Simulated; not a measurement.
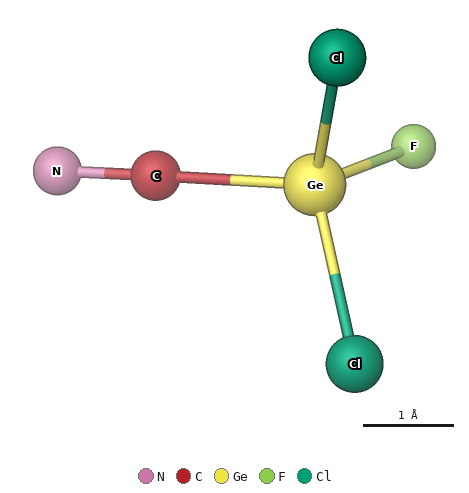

**Figure 1.** The starting structure (ball-and-stick view, seen at a tilt). Sticks mark near contacts.

Run report: CCl₂FGeN, geometry relaxation

CCl₂FGeN, SMILES N#[C][Ge]([F])([Cl])[Cl], computed with RKS PBE0-D4/def2-SVPD.

Input file
```yaml
crystal:
  periodic: [false, false, false]
  atoms:
    - { symbol: "N", position_ang: [1.71616, -1.623313, 1.076471] }
    - { symbol: C, position_ang: [0.924969, -0.916977, 0.579413] }
    - { symbol: Ge, position_ang: [-0.343307, 0.269179, -0.225205] }
    - { symbol: F, position_ang: [-1.646916, -0.716604, -0.84587] }
    - { symbol: Cl, position_ang: [0.544126, 1.316749, -1.865562] }
    - { symbol: Cl, position_ang: [-1.153032, 1.606966, 1.234553] }
basis:
  gaussian: { orbitals: def2-SVPD }
hamiltonian:
  xc: pbe0
  dispersion: d4
output:
  forces: true
relax:
  f_tol: 0.003
  max_steps: 120
```

Run on 1 thread of Arm Neoverse V2, 24 GiB of memory available, shared host.

Launched with:
```bash
dft run input.yaml --threads 1 --pin off --max-ram 2560MiB --backend cpu --events-out ev --progress --plain --runs-dir out
```

Output
```
The last accepted step is kept in [file] (removed where the run ends without a failure and the disk answers)
Engine: dft, aarch64-unknown-linux-gnu
Functional definition: PBE0
  parameter a = 0.25
  parameter kappa = 0.804
  parameter beta = 0.06672455060314922
  exchange = (1 - a)*pbe_x(kappa = kappa, mu = beta*pi^2/3) + a*exact_x
  correlation = pbe_c(beta = beta)
1580 factors; integrals over basis functions are off by at most 2.3e-4 eV
mean field evaluation 1: about -86765.2797 eV, gradient 5.3e1 eV
mean field evaluation 2: about -86749.3471 eV, gradient 1.0e2 eV
mean field evaluation 4: about -86770.5363 eV, gradient 6.7e0 eV
mean field evaluation 8: about -86770.6642 eV, gradient 6.5e-1 eV
mean field evaluation 16: about -86770.6649 eV, gradient 1.7e-5 eV
mean field -86770.66494617 eV, -3188.7631215025 hartree, gradient 1.7e-5 eV, S^2 0.000000; 0 other end points of the search recorded, 0 dependent functions left out
the calculation of the forces begins
reference -86770.66498579 eV, -3188.7631229588 hartree; 44, 44 occupied and 111, 111 virtual orbitals, 1580 factors
relax step   1: F+E_penalty+E_count = -86770.84670539 eV  Δ(F+E_penalty+E_count) = +0.000e0 eV  max|allowed force component| = 1.160e0 eV/Å  Δτ_max = 0.0000 Å  (29 SCF iters, accepted)
these checks for a lower state are left out or cut short: starts, cluster_reference, orbital_swaps, neighbouring_geometries, increment
1580 factors; integrals over basis functions are off by at most 2.3e-4 eV
mean field -86770.69513080 eV, -3188.7642307673 hartree, gradient 1.5e-5 eV, S^2 0.000000; 0 other end points of the search recorded, 0 dependent functions left out
the calculation of the forces begins
reference -86770.69517020 eV, -3188.7642322151 hartree; 44, 44 occupied and 111, 111 virtual orbitals, 1580 factors
relax step   2: F+E_penalty+E_count = -86770.87840882 eV  Δ(F+E_penalty+E_count) = -3.170e-2 eV  max|allowed force component| = 2.402e-1 eV/Å  Δτ_max = 0.0229 Å  (35 SCF iters, accepted)
these checks for a lower state are left out or cut short: starts, cluster_reference, orbital_swaps, neighbouring_geometries, increment
1580 factors; integrals over basis functions are off by at most 2.3e-4 eV
mean field -86770.69685970 eV, -3188.7642943031 hartree, gradient 1.4e-5 eV, S^2 0.000000; 0 other end points of the search recorded, 0 dependent functions left out
the calculation of the forces begins
reference -86770.69689909 eV, -3188.7642957507 hartree; 44, 44 occupied and 111, 111 virtual orbitals, 1580 factors
relax step   3: F+E_penalty+E_count = -86770.88030657 eV  Δ(F+E_penalty+E_count) = -1.898e-3 eV  max|allowed force component| = 5.119e-2 eV/Å  Δτ_max = 0.0094 Å  (36 SCF iters, accepted)
these checks for a lower state are left out or cut short: starts, cluster_reference, orbital_swaps, neighbouring_geometries, increment
1580 factors; integrals over basis functions are off by at most 2.3e-4 eV
mean field evaluation 32: about -86770.6476 eV, gradient 4.3e-1 eV
mean field -86770.69691793 eV, -3188.7642964431 hartree, gradient 1.7e-5 eV, S^2 0.000000; 0 other end points of the search recorded, 0 dependent functions left out
the calculation of the forces begins
reference -86770.69695732 eV, -3188.7642978907 hartree; 44, 44 occupied and 111, 111 virtual orbitals, 1580 factors
relax step   4: F+E_penalty+E_count = -86770.88036686 eV  Δ(F+E_penalty+E_count) = -6.030e-5 eV  max|allowed force component| = 3.825e-3 eV/Å  Δτ_max = 0.0016 Å  (26 SCF iters, accepted)
these checks for a lower state are left out or cut short: starts, cluster_reference, orbital_swaps, neighbouring_geometries, increment
1580 factors; integrals over basis functions are off by at most 2.3e-4 eV
mean field -86770.69691497 eV, -3188.7642963342 hartree, gradient 2.3e-5 eV, S^2 0.000000; 0 other end points of the search recorded, 0 dependent functions left out
the calculation of the forces begins
reference -86770.69695436 eV, -3188.7642977819 hartree; 44, 44 occupied and 111, 111 virtual orbitals, 1580 factors
relax step   5: F+E_penalty+E_count = -86770.88036855 eV  Δ(F+E_penalty+E_count) = -1.688e-6 eV  max|allowed force component| = 1.943e-3 eV/Å  Δτ_max = 0.0005 Å  (22 SCF iters, accepted)
```

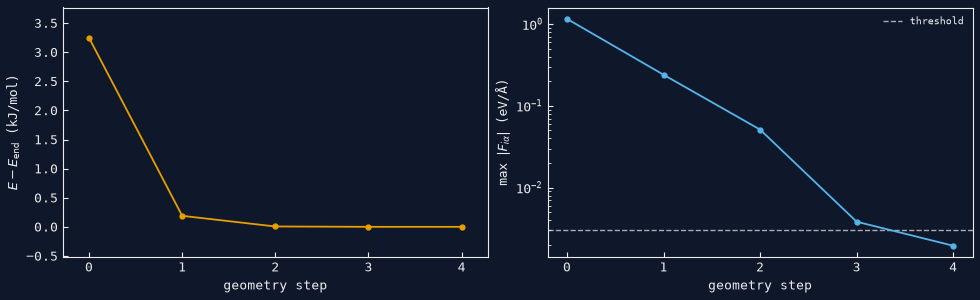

**Figure 2.** Progress of the relaxation, step by step (the first geometry is step 0 here and step 1 in the log).

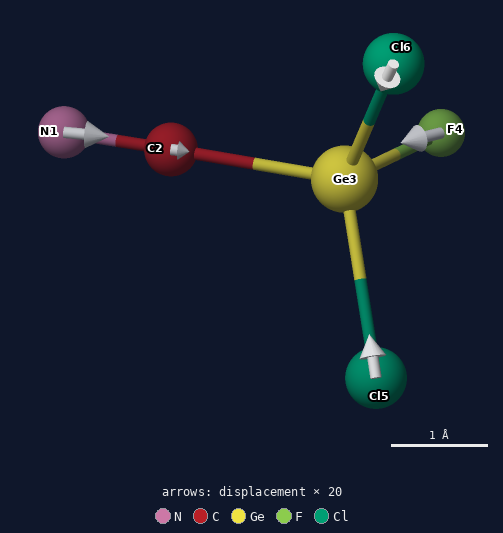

**Figure 3.** The starting structure with the displacements as white arrows, magnified 20 times (ball-and-stick view, seen at a tilt). The two geometries are laid on each other by the best rigid fit. Over 4 geometry steps the energy falls by 3.25 kJ/mol. Largest force component: 1.2 eV/Å at the start, 0.0019 eV/Å at the end. The largest move after the best rigid fit is that of F4, 0.027 Å. By element the largest moves are F 0.027 Å, N 0.024 Å, Cl 0.024 Å, C 0.010 Å, Ge 0.002 Å. Among the contacts that change: Ge3–F4 1.748 → 1.723 Å, Ge3–Cl5 2.139 → 2.116 Å, N1–C2 1.171 → 1.157 Å, C2–Ge3 1.914 → 1.902 Å. (Atoms are counted from 1 in the order of the input.)

```
1580 factors; integrals over basis functions are off by at most 2.3e-4 eV
mean field -86770.69691497 eV, -3188.7642963342 hartree, gradient 2.3e-5 eV, S^2 0.000000; 1 other end points of the search recorded, 0 dependent functions left out
the calculation of the forces begins
reference -86770.69695436 eV, -3188.7642977819 hartree; 44, 44 occupied and 111, 111 virtual orbitals, 1580 factors
Total energy: -86770.88040795 eV, -3188.7710395768 hartree
Atom 0 at     1.698212    -1.610753     1.066220 Å, force    -0.001019    -0.000291     0.000260 eV/Å
Atom 1 at     0.917678    -0.912078     0.574839 Å, force     0.001943     0.000549    -0.000348 eV/Å
Atom 2 at    -0.341989     0.267809    -0.224502 Å, force    -0.000026     0.000036     0.000630 eV/Å
Atom 3 at    -1.624067    -0.708866    -0.834465 Å, force    -0.000618    -0.000102    -0.000652 eV/Å
Atom 4 at     0.534518     1.306732    -1.846736 Å, force    -0.000326    -0.000258     0.000220 eV/Å
Atom 5 at    -1.142353     1.593157     1.218444 Å, force     0.000046     0.000066    -0.000111 eV/Å
Dipole moment:    -0.109600     0.379910    -0.095328 e Å
```

Trajectory as extended XYZ (Å, eV, eV/Å), 5 frames, from step=1 to step=5
```
6
Properties=species:S:1:pos:R:3:forces:R:3 step=1 energy=-86770.84671
N     1.7162   -1.6233    1.0765   -1.1596   1.0361  -0.7273
C     0.9250   -0.9170    0.5794    0.9791  -0.8819   0.6139
Ge   -0.3433    0.2692   -0.2252   -0.3560  -0.0761  -0.1846
F    -1.6469   -0.7166   -0.8459    0.5536   0.4068   0.2637
Cl    0.5441    1.3167   -1.8656   -0.1861  -0.2117   0.3402
Cl   -1.1530    1.6070    1.2346    0.1689  -0.2731  -0.3060
6
Properties=species:S:1:pos:R:3:forces:R:3 step=2 energy=-86770.87841
N     1.7002   -1.6111    1.0669    0.0997  -0.0901   0.0640
C     0.9202   -0.9131    0.5765   -0.1458   0.1263  -0.0929
Ge   -0.3408    0.2693   -0.2238   -0.1910  -0.1966  -0.0858
F    -1.6314   -0.7128   -0.8383    0.2402   0.1782   0.1152
Cl    0.5354    1.3084   -1.8461   -0.0047  -0.0080   0.0055
Cl   -1.1415    1.5953    1.2186    0.0017  -0.0099  -0.0061
6
Properties=species:S:1:pos:R:3:forces:R:3 step=3 energy=-86770.88031
N     1.6977   -1.6112    1.0658    0.0075  -0.0091   0.0060
C     0.9175   -0.9121    0.5749   -0.0052   0.0142  -0.0061
Ge   -0.3411    0.2695   -0.2241   -0.0363  -0.0512  -0.0142
F    -1.6236   -0.7095   -0.8341    0.0318   0.0280   0.0143
Cl    0.5344    1.3064   -1.8472    0.0050   0.0081  -0.0075
Cl   -1.1430    1.5929    1.2186   -0.0028   0.0100   0.0074
6
Properties=species:S:1:pos:R:3:forces:R:3 step=4 energy=-86770.88037
N     1.6983   -1.6111    1.0661   -0.0027   0.0007  -0.0007
C     0.9177   -0.9123    0.5749    0.0038   0.0010   0.0009
Ge   -0.3417    0.2680   -0.2242   -0.0032  -0.0035  -0.0013
F    -1.6237   -0.7087   -0.8344    0.0000   0.0002   0.0003
Cl    0.5341    1.3067   -1.8468    0.0017   0.0009  -0.0008
Cl   -1.1427    1.5934    1.2182    0.0004   0.0006   0.0015
6
Properties=species:S:1:pos:R:3:forces:R:3 step=5 energy=-86770.88037
N     1.6982   -1.6108    1.0662   -0.0010  -0.0003   0.0003
C     0.9177   -0.9121    0.5748    0.0019   0.0005  -0.0003
Ge   -0.3420    0.2678   -0.2245    0.0000   0.0000   0.0006
F    -1.6241   -0.7089   -0.8345   -0.0006  -0.0001  -0.0007
Cl    0.5345    1.3067   -1.8467   -0.0003  -0.0003   0.0002
Cl   -1.1424    1.5932    1.2184    0.0000   0.0001  -0.0001
```

Results in brief

| quantity | value |
| --- | --- |
| outcome | converged |
| total energy | −86770.8804 eV |
| mean-field energy | −86770.6970 eV |
| largest force (length of the vector) at the end | 0.002 eV/Å |
| wall time | 75 s |
| peak memory | 0.48 GiB |
